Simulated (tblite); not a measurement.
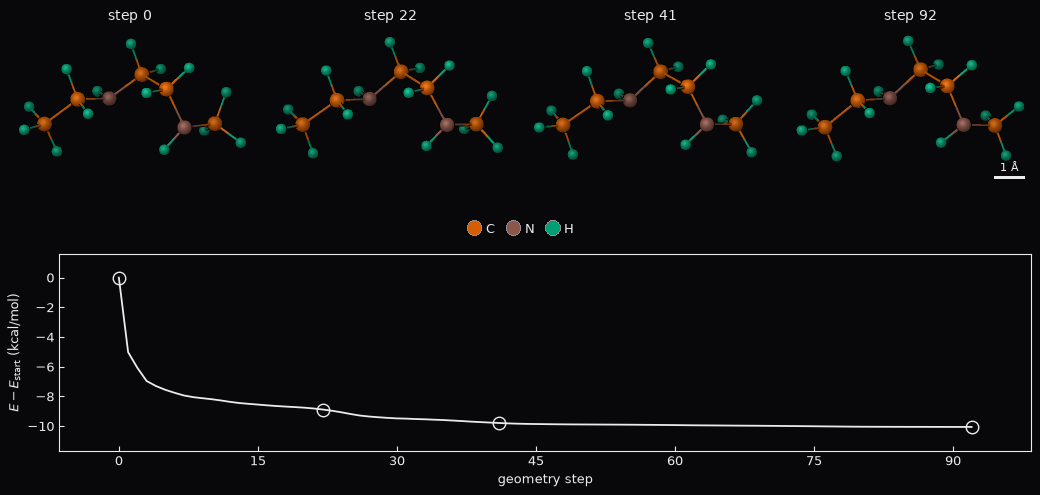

Frames of a relaxation of C5H14N2, marked on the history of the run. The picture is a ball-and-stick view, seen at a tilt.

These are results of GFN2-xTB geometry optimisation, gas phase in tblite 0.8.0, not measurements. 

Question: What happens along the run?

Answer: The largest move after the best rigid fit is that of an H atom, 0.77 Å. By element the largest moves are H 0.77 Å, C 0.17 Å, N 0.09 Å. Among the contacts that change: C–N 1.405 → 1.453 Å, C–C 1.503 → 1.541 Å, C–H 1.129 → 1.093 Å, H–N 1.045 → 1.016 Å. Among the angles between lasting bonds that change: C–N–H 114.0° → 107.7°, N–C–C 115.5° → 110.7°, C–N–H 113.5° → 109.4°. Groups turn about C–N by about 30°. Over 92 geometry steps the energy falls by 10.1 kcal/mol. From step 0 to 22: an H atom moves most (0.23 Å), energy −8.88 kcal/mol. From step 22 to 41: H atoms move most (0.31 Å), energy −0.91 kcal/mol. From step 41 to 92: an H atom moves most (0.28 Å), energy −0.27 kcal/mol.

```csv
step,"E − E(0), kcal/mol"
0,0.00
1,-5.02
2,-6.07
3,-6.96
4,-7.29
5,-7.55
6,-7.75
7,-7.93
8,-8.04
9,-8.11
10,-8.18
14,-8.50
19,-8.71
23,-8.96
27,-9.35
32,-9.52
36,-9.62
40,-9.75
45,-9.85
49,-9.88
53,-9.89
57,-9.91
62,-9.94
66,-9.96
70,-9.98
75,-10.00
79,-10.03
83,-10.04
88,-10.05
92,-10.05
```

Cost: the GFN2-xTB geometry optimisation behind this (21 atoms in its input) took 0.89 s of wall time on one thread of Arm Neoverse N1, with a peak memory of 0.18 GiB. The host was shared with other jobs.
